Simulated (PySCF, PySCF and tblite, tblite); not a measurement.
# C5H13NSi: a path driven as ring inversion, and NMR exchange

How fast is ring inversion in C5H13NSi (`CN1CCC[SiH2]C1`), and when do the exchanging lines merge?

Programs: PySCF 2.14.0 with density-fitted response routines of our own, and tblite 0.8.0. All values are computed, except where a source is named. Atoms count from 0 throughout.

### 1 The starting structure

20 atoms, charge 0, multiplicity 1; geometry from: force field or distance geometry start.

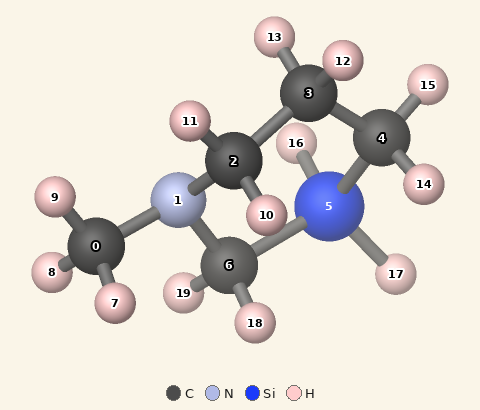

The starting geometry (carbon dark grey, nitrogen light blue, silicon blue, hydrogen pink), atoms numbered.

### 2 GFN2-xTB relaxation, start minimum

What the job is given:

```
{"job": {"xc": "GFN2-xTB", "basis": "xTB", "kind": "relax"}, "charge": 0, "multiplicity": 1}
C      2.439100     0.408400    -0.048100
N      1.034300     0.094800     0.278300
C      0.174900     1.233200    -0.041500
C     -1.247200     1.113500     0.552000
C     -2.053800    -0.079400     0.017700
Si    -1.099100    -1.696400     0.114400
C      0.643900    -1.157400    -0.401900
H      2.568100     0.609300    -1.113700
H      3.101200    -0.413400     0.242000
H      2.763700     1.292300     0.512700
H      0.098600     1.379200    -1.133100
H      0.597800     2.150200     0.375000
H     -1.808100     2.032300     0.375400
H     -1.157300     1.020300     1.649900
H     -2.296300     0.121200    -1.040100
H     -3.004300    -0.166200     0.561700
H     -1.115200    -2.212000     1.514100
H     -1.657600    -2.718100    -0.811500
H      0.676600    -1.031100    -1.481200
H      1.335700    -1.969900    -0.125200
```

Run with:

```sh
$ OMP_NUM_THREADS=1 python ens_run.py task.json out
```

One launch serves the whole session.

What it wrote:

```text
step      E/eV     max force
  0    -597.95500    0.738
  1    -597.99905    0.401
  2    -598.01657    0.318
  3    -598.03372    0.326
  4    -598.04831    0.321
  5    -598.05677    0.177
  6    -598.06097    0.131
  7    -598.06401    0.114
  8    -598.06608    0.109
  9    -598.06737    0.095
 10    -598.06839    0.106
 11    -598.06960    0.104
 12    -598.07121    0.143
 13    -598.07291    0.119
 14    -598.07429    0.082
 15    -598.07538    0.077
 16    -598.07653    0.094
 17    -598.07790    0.110
 18    -598.07926    0.081
 19    -598.08038    0.079
 20    -598.08128    0.066
 21    -598.08205    0.080
 22    -598.08265    0.055
 23    -598.08303    0.040
 24    -598.08328    0.040
 25    -598.08354    0.048
 26    -598.08384    0.048
 27    -598.08413    0.037
 28    -598.08434    0.035
 29    -598.08448    0.028
 30    -598.08459    0.031
 31    -598.08468    0.023
 32    -598.08476    0.022
 33    -598.08482    0.017
 34    -598.08485    0.012
 35    -598.08488    0.012
 36    -598.08491    0.015
 37    -598.08494    0.015
 38    -598.08497    0.014
 39    -598.08500    0.014
 40    -598.08504    0.016
 41    -598.08508    0.019
 42    -598.08512    0.015
 43    -598.08514    0.011
 44    -598.08516    0.010
 45    -598.08518    0.012
 46    -598.08521    0.016
 47    -598.08525    0.016
 48    -598.08529    0.016
 49    -598.08532    0.016
 50    -598.08536    0.016
 51    -598.08541    0.022
 52    -598.08547    0.022
 53    -598.08552    0.015
 54    -598.08557    0.020
 55    -598.08561    0.017
 56    -598.08564    0.013
 57    -598.08566    0.008
 58    -598.08567    0.008
 59    -598.08567    0.007
 60    -598.08568    0.006
 61    -598.08568    0.004
 62    -598.08568    0.003
 63    -598.08569    0.004
 64    -598.08569    0.003
 65    -598.08569    0.002
```

It took 0.76 s on 1 thread of Intel Xeon Platinum 8175M at 2.50GHz, shared host.

Gain 0.131 eV; displacement 0.09 Å root mean square.

### 3 Relaxed scan, ring torsion 5 driven

What the job is given:

```
{"job": {"xc": "GFN2-xTB", "basis": "xTB", "coordinate": [["t", [5, 6, 1, 2], 1.0]], "kind": "drive"}, "charge": 0, "multiplicity": 1}
C      2.406913     0.418071     0.004142
N      1.018613     0.087711     0.245813
C      0.136080     1.186413    -0.104924
C     -1.223109     1.081020     0.584472
C     -2.077475    -0.047922     0.014997
Si    -1.097294    -1.669668     0.118097
C      0.648561    -1.145731    -0.428391
H      2.623026     0.607468    -1.060540
H      3.031657    -0.409477     0.339399
H      2.675117     1.305894     0.576559
H     -0.010520     1.253479    -1.199508
H      0.616346     2.113269     0.221787
H     -1.742364     2.037382     0.473852
H     -1.052527     0.912133     1.649102
H     -2.327261     0.183447    -1.022747
H     -3.020947    -0.103587     0.558243
H     -1.063155    -2.166482     1.496795
H     -1.636207    -2.690459    -0.789368
H      0.710769    -1.032177    -1.526535
H      1.378629    -1.910105    -0.154282
```

What it wrote:

```text
point  coordinate     E/eV
  0    -49.000     -598.05685
  1    -35.400     -597.99213
  2    -21.400     -597.92103
  3     -7.100     -597.90183
  4      7.000     -597.90143
  5     20.900     -597.91575
  6     34.500     -597.91409
  7     48.100     -597.88441
  8     62.600     -597.89418
```

Wall time 5.5 s (1 thread of Intel Xeon Platinum 8175M at 2.50GHz, shared host).

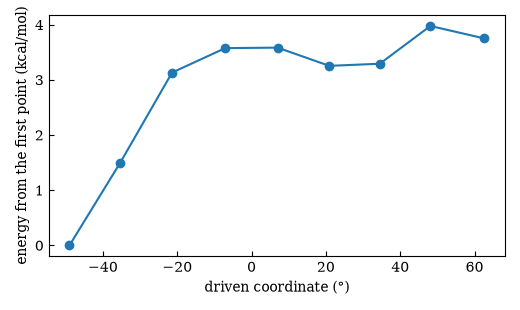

Energy along the scan.

### 4 Relaxed scan, ring torsion 2 driven

What the job is given:

```
{"job": {"xc": "GFN2-xTB", "basis": "xTB", "coordinate": [["t", [2, 3, 4, 5], 1.0]], "kind": "drive"}, "charge": 0, "multiplicity": 1}
C      1.688633     0.293011    -1.102851
N      1.243734     0.280033     0.270507
C      0.293842     1.331030     0.609459
C     -1.195388     0.952916     0.712797
C     -1.664100     0.001498    -0.387031
Si    -0.754760    -1.658034    -0.164306
C      0.839578    -1.045192     0.711069
H      0.902955     0.057215    -1.836190
H      2.485715    -0.442643    -1.213315
H      2.098744     1.275908    -1.335141
H      0.405962     2.127091    -0.130634
H      0.599009     1.744713     1.580953
H     -1.770332     1.882616     0.683738
H     -1.386065     0.487476     1.683031
H     -1.468894     0.448768    -1.363015
H     -2.745373    -0.123717    -0.315732
H     -1.501753    -2.562956     0.714464
H     -0.493851    -2.310313    -1.451605
H      1.686878    -1.716065     0.555098
H      0.682206    -0.991926     1.791355
```

What it wrote:

```text
point  coordinate     E/eV
  0     52.500     -597.86659
  1     38.400     -597.83677
  2     24.900     -597.88514
  3     11.700     -597.89418
  4     -1.700     -597.89358
  5    -15.600     -597.92813
  6    -29.100     -597.98976
  7    -42.400     -598.05284
  8    -55.200     -598.07946
```

Run time: 5.1 s. Hardware: 1 thread of Intel Xeon Platinum 8175M at 2.50GHz, shared host.

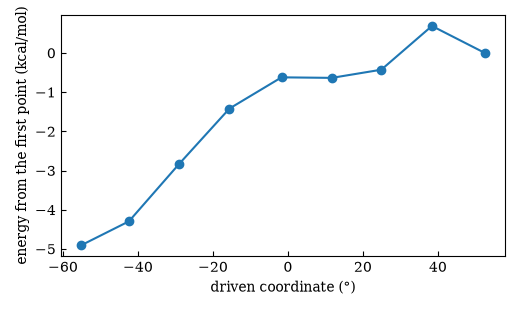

Energy along the scan.

### 5 Nudged elastic band, leg 1

What the job is given:

```
{"job": {"xc": "GFN2-xTB", "basis": "xTB", "kind": "neb"}, "charge": 0, "multiplicity": 1}
C      2.406913     0.418071     0.004142
N      1.018613     0.087711     0.245813
C      0.136080     1.186413    -0.104924
C     -1.223109     1.081020     0.584472
C     -2.077475    -0.047922     0.014997
Si    -1.097294    -1.669668     0.118097
C      0.648561    -1.145731    -0.428391
H      2.623026     0.607468    -1.060540
H      3.031657    -0.409477     0.339399
H      2.675117     1.305894     0.576559
H     -0.010520     1.253479    -1.199508
H      0.616346     2.113269     0.221787
H     -1.742364     2.037382     0.473852
H     -1.052527     0.912133     1.649102
H     -2.327261     0.183447    -1.022747
H     -3.020947    -0.103587     0.558243
H     -1.063155    -2.166482     1.496795
H     -1.636207    -2.690459    -0.789368
H      0.710769    -1.032177    -1.526535
H      1.378629    -1.910105    -0.154282
```

What it wrote:

```text
image   E - E0 / eV
  0       0.0000
  1       0.0388
  2       0.1258
  3       0.1991
  4       0.1827
  5       0.1817
  6       0.1660
```

Wall time 2.7 s (1 thread of Intel Xeon Platinum 8175M at 2.50GHz, shared host); peak memory 0.2 GiB.

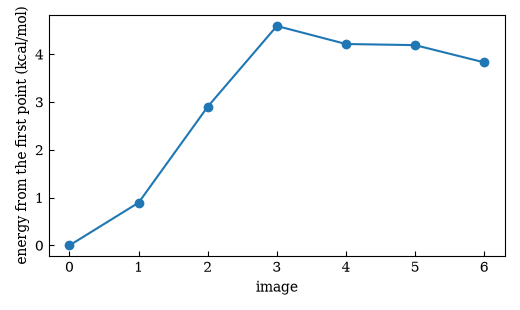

Energy along the band.

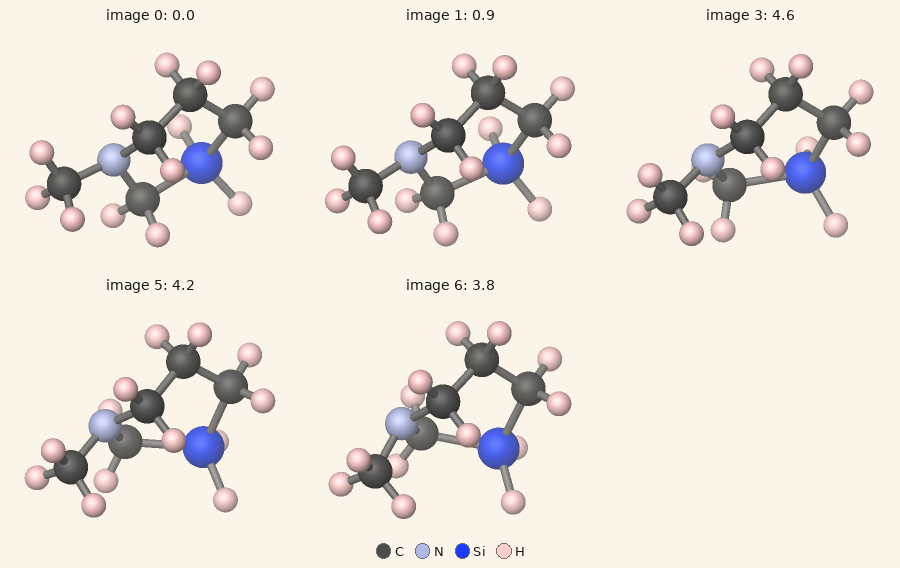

Images along the band, with energies in kcal/mol.

### 6 Saddle search, leg 1

What the job is given:

```
{"job": {"xc": "GFN2-xTB", "basis": "xTB", "kind": "saddle"}, "charge": 0, "multiplicity": 1}
C      2.361531     0.474845    -0.380283
N      1.113427     0.198972     0.292181
C      0.125113     1.211028    -0.028916
C     -1.185883     1.027706     0.728417
C     -2.077823     0.013121     0.019927
Si    -1.121382    -1.618156    -0.138494
C      0.726631    -1.201508     0.128841
H      2.272290     0.419642    -1.479679
H      3.112746    -0.244865    -0.057356
H      2.705199     1.475377    -0.116564
H     -0.089027     1.256970    -1.114196
H      0.573695     2.168918     0.257896
H     -1.695148     1.992047     0.800002
H     -0.961095     0.691148     1.741862
H     -2.342492     0.406304    -0.964025
H     -3.011443    -0.114482     0.565390
H     -1.548463    -2.570057     0.894271
H     -1.318217    -2.214698    -1.467985
H      1.284698    -1.644132    -0.707560
H      1.075643    -1.728179     1.026272
```

What it wrote:

```text
step      E/eV     max force
  0    -597.88664   0.0438
  1    -597.88816   0.0446
  2    -597.88937   0.0872
  3    -597.88895   0.0266
  4    -597.89011   0.0333
  5    -597.89150   0.0360
  6    -597.89291   0.0255
  7    -597.89477   0.0506
  8    -597.89374   0.0160
  9    -597.89487   0.0195
 10    -597.89598   0.0223
 11    -597.89704   0.0150
 12    -597.89856   0.0354
 13    -597.89760   0.0091
 14    -597.89847   0.0132
 15    -597.89904   0.0145
 16    -597.89929   0.0070
 17    -597.89930   0.0024
lowest wavenumbers (cm-1): -73.9 98.0 217.9 252.8 284.7 365.7
```

Run time: 13 s. Hardware: 1 thread of Intel Xeon Platinum 8175M at 2.50GHz, shared host; peak memory 0.2 GiB.

Point group C1; 1 imaginary mode, 74i cm⁻¹, carried by C6, C0, H18, H19. Steps downhill from it reached both ends.

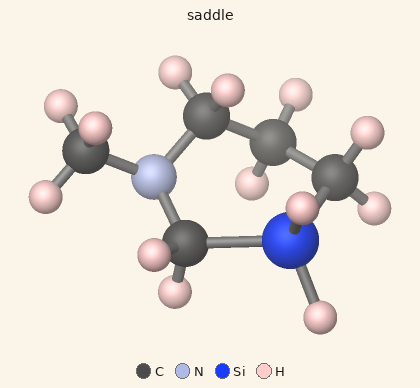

The saddle point.

### 7 Nudged elastic band, leg 2

What the job is given:

```
{"job": {"xc": "GFN2-xTB", "basis": "xTB", "kind": "neb"}, "charge": 0, "multiplicity": 1}
C      2.237172     0.325514    -0.649689
N      1.174483     0.248753     0.323420
C      0.147573     1.236977     0.026009
C     -1.149832     1.016290     0.797777
C     -2.026928    -0.036953     0.116130
Si    -0.944528    -1.512055    -0.416589
C      0.676685    -1.111584     0.511557
H      1.912536     0.041940    -1.665104
H      3.053404    -0.329570    -0.347637
H      2.612509     1.348695    -0.683518
H     -0.091814     1.251587    -1.054590
H      0.573023     2.214316     0.281870
H     -1.690112     1.964473     0.859241
H     -0.906825     0.710724     1.815918
H     -2.513571     0.414064    -0.750307
H     -2.825816    -0.342667     0.792286
H     -1.476341    -2.800695     0.032555
H     -0.754607    -1.541583    -1.873321
H      1.475461    -1.808114     0.255611
H      0.494300    -1.246829     1.584824
```

What it wrote:

```text
image   E - E0 / eV
  0       0.0000
  1       0.0058
  2       0.0188
  3       0.0365
  4       0.0492
  5       0.0326
  6       0.0162
```

Wall time 2.7 s (1 thread of Intel Xeon Platinum 8175M at 2.50GHz, shared host); peak memory 0.2 GiB.

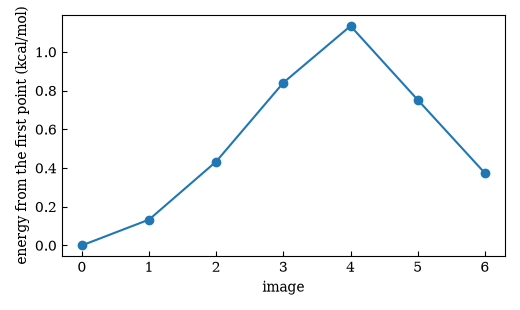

Energy along the band.

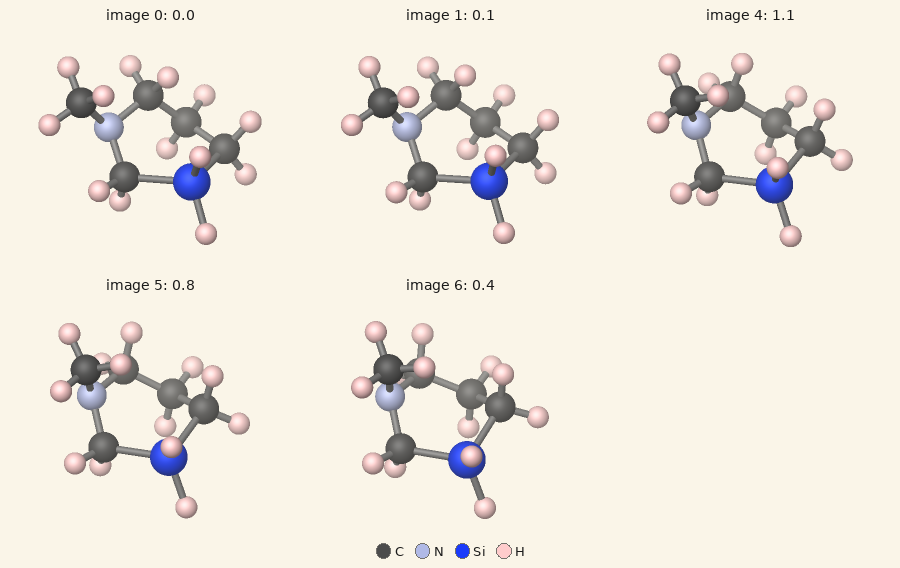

Images along the band, with energies in kcal/mol.

### 8 Saddle search, leg 2

What the job is given:

```
{"job": {"xc": "GFN2-xTB", "basis": "xTB", "kind": "saddle"}, "charge": 0, "multiplicity": 1}
C      1.914027     0.240289    -0.969353
N      1.235008     0.265239     0.304297
C      0.249185     1.345998     0.384762
C     -1.173667     0.963680     0.799073
C     -1.838943    -0.021909    -0.163081
Si    -0.781963    -1.601858    -0.310988
C      0.751943    -1.051412     0.691993
H      1.241661     0.039804    -1.818479
H      2.678588    -0.535422    -0.945777
H      2.404492     1.200675    -1.131864
H      0.188322     1.849731    -0.586957
H      0.630601     2.079288     1.110479
H     -1.752405     1.891422     0.833100
H     -1.167767     0.549410     1.807782
H     -1.968319     0.461415    -1.133560
H     -2.840573    -0.251291     0.201302
H     -1.407661    -2.785170     0.283620
H     -0.458664    -1.883714    -1.714773
H      1.590392    -1.743261     0.601266
H      0.505747    -1.012913     1.757160
```

What it wrote:

```text
step      E/eV     max force
  0    -597.87049   0.0405
  1    -597.87870   0.0418
  2    -597.87942   0.0208
  3    -597.87948   0.0036
lowest wavenumbers (cm-1): -69.2 142.9 212.1 280.3 308.6 353.3
```

Run time: 4.3 s. Hardware: 1 thread of Intel Xeon Platinum 8175M at 2.50GHz, shared host; peak memory 0.2 GiB.

Point group C1; 1 imaginary mode, 69i cm⁻¹, carried by C0, C4, C2, H11. Steps downhill from it reached both ends.

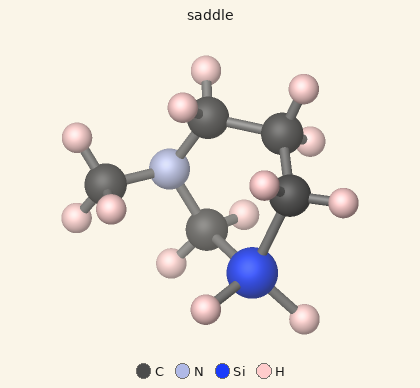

The saddle point.

### 9 Nudged elastic band, leg 3

What the job is given:

```
{"job": {"xc": "GFN2-xTB", "basis": "xTB", "kind": "neb"}, "charge": 0, "multiplicity": 1}
C      1.688633     0.293011    -1.102851
N      1.243734     0.280033     0.270507
C      0.293842     1.331030     0.609459
C     -1.195388     0.952916     0.712797
C     -1.664100     0.001498    -0.387031
Si    -0.754760    -1.658034    -0.164306
C      0.839578    -1.045192     0.711069
H      0.902955     0.057215    -1.836190
H      2.485715    -0.442643    -1.213315
H      2.098744     1.275908    -1.335141
H      0.405962     2.127091    -0.130634
H      0.599009     1.744713     1.580953
H     -1.770332     1.882616     0.683738
H     -1.386065     0.487476     1.683031
H     -1.468894     0.448768    -1.363015
H     -2.745373    -0.123717    -0.315732
H     -1.501753    -2.562956     0.714464
H     -0.493851    -2.310313    -1.451605
H      1.686878    -1.716065     0.555098
H      0.682206    -0.991926     1.791355
```

What it wrote:

```text
image   E - E0 / eV
  0       0.0000
  1       0.0651
  2       0.0598
  3       0.0084
  4      -0.0066
  5      -0.1085
  6      -0.1777
```

It took 2.5 s on 1 thread of Intel Xeon Platinum 8175M at 2.50GHz, shared host; peak memory 0.2 GiB.

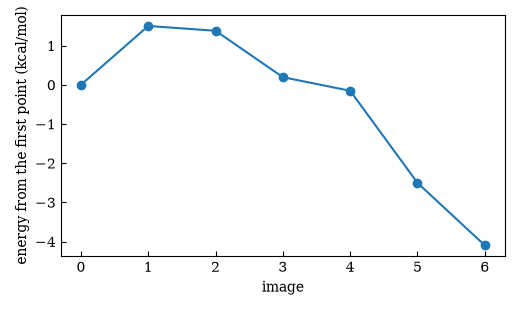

Energy along the band.

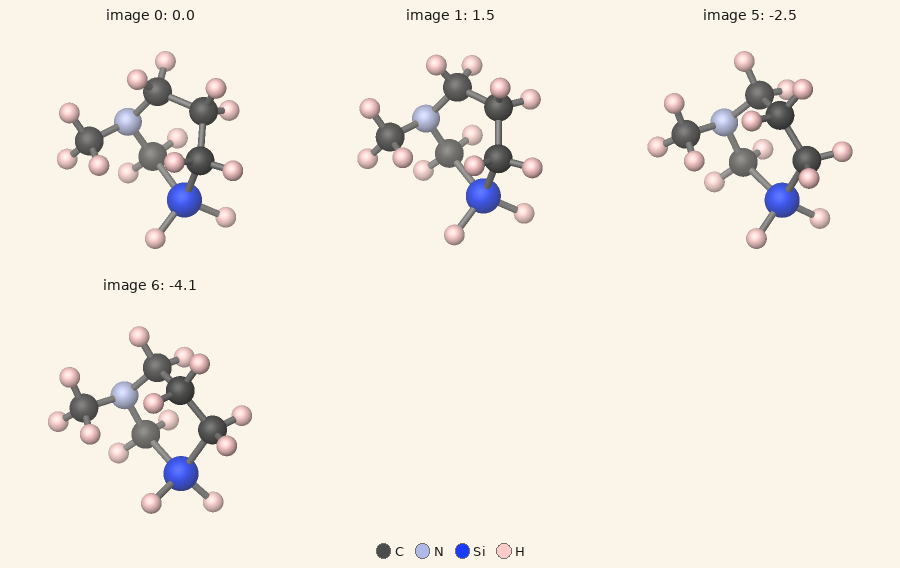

Images along the band, with energies in kcal/mol.

### 10 Saddle search, leg 3

What the job is given:

```
{"job": {"xc": "GFN2-xTB", "basis": "xTB", "kind": "saddle"}, "charge": 0, "multiplicity": 1}
C      1.579836     0.347979    -1.137620
N      1.261362     0.261735     0.267862
C      0.342478     1.269836     0.743559
C     -1.189637     1.066013     0.551633
C     -1.641912    -0.059960    -0.385169
Si    -0.710715    -1.698030    -0.092045
C      0.913391    -1.079659     0.706242
H      0.718658     0.219446    -1.807703
H      2.312590    -0.423111    -1.371852
H      2.028618     1.322324    -1.335642
H      0.646951     2.211625     0.279146
H      0.526388     1.366923     1.820215
H     -1.607343     2.008809     0.189467
H     -1.632667     0.883631     1.532489
H     -1.525968     0.256125    -1.423312
H     -2.715077    -0.200300    -0.237367
H     -1.428502    -2.616747     0.795636
H     -0.457610    -2.357001    -1.379579
H      1.761233    -1.733314     0.489420
H      0.817926    -1.046322     1.794619
```

What it wrote:

```text
step      E/eV     max force
  0    -597.83834   0.0655
  1    -597.84335   0.0460
  2    -597.84512   0.0918
  3    -597.84505   0.0354
  4    -597.84662   0.0319
  5    -597.84750   0.0514
  6    -597.84752   0.0511
  7    -597.84421   0.1584
  8    -597.84722   0.0233
  9    -597.84622   0.0730
 10    -597.84711   0.0112
 11    -597.84665   0.0132
 12    -597.84607   0.0286
 13    -597.84537   0.0140
 14    -597.84463   0.0734
 15    -597.84511   0.0145
 16    -597.84489   0.0036
lowest wavenumbers (cm-1): -96.7 125.3 140.7 223.1 294.1 347.1
```

Wall time 11 s (1 thread of Intel Xeon Platinum 8175M at 2.50GHz, shared host); peak memory 0.2 GiB.

Point group C1; 1 imaginary mode, 97i cm⁻¹, carried by C3, H12, H13, C2. It was not shown to link both ends.

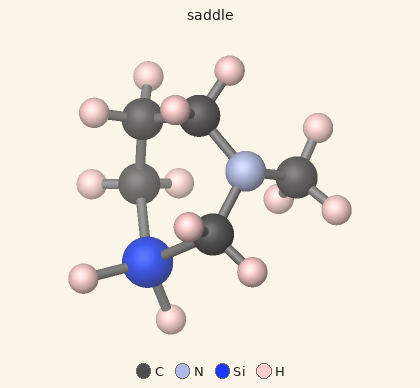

The saddle point.

### 11 Saddle search, leg 3

What the job is given:

```
{"job": {"xc": "GFN2-xTB", "basis": "xTB", "kind": "saddle"}, "charge": 0, "multiplicity": 1}
C      1.573224     0.506524    -1.131255
N      1.243132     0.240805     0.247232
C      0.308188     1.162507     0.845156
C     -1.190830     1.109184     0.419286
C     -1.609188    -0.099365    -0.424929
Si    -0.784947    -1.734450     0.091830
C      0.979913    -1.151540     0.575298
H      0.748308     0.364969    -1.840964
H      2.391116    -0.144203    -1.444155
H      1.911373     1.540927    -1.210193
H      0.707523     2.167286     0.656335
H      0.369595     0.987982     1.926352
H     -1.431751     2.019502    -0.136170
H     -1.800845     1.130524     1.325877
H     -1.359625     0.102390    -1.467760
H     -2.695856    -0.186187    -0.392851
H     -1.465379    -2.349073     1.238188
H     -0.783898    -2.659879    -1.051433
H      1.765377    -1.755275     0.116122
H      1.124569    -1.252629     1.658033
```

What it wrote:

```text
step      E/eV     max force
  0    -597.83677   0.1501
  1    -597.84291   0.0722
  2    -597.84307   0.1359
  3    -597.84413   0.0379
  4    -597.84435   0.0543
  5    -597.84455   0.0117
  6    -597.84466   0.0112
  7    -597.84467   0.0000
lowest wavenumbers (cm-1): -98.0 122.4 140.9 222.5 293.8 347.5
```

Run time: 7 s. Hardware: 1 thread of Intel Xeon Platinum 8175M at 2.50GHz, shared host; peak memory 0.2 GiB.

Point group C1; 1 imaginary mode, 98i cm⁻¹, carried by C3, H12, H13, C2. It was not shown to link both ends.

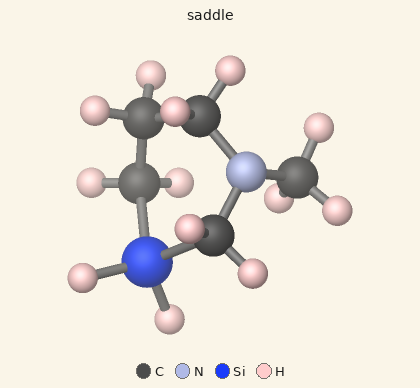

The saddle point.

(Continued in part 2 of 4.)
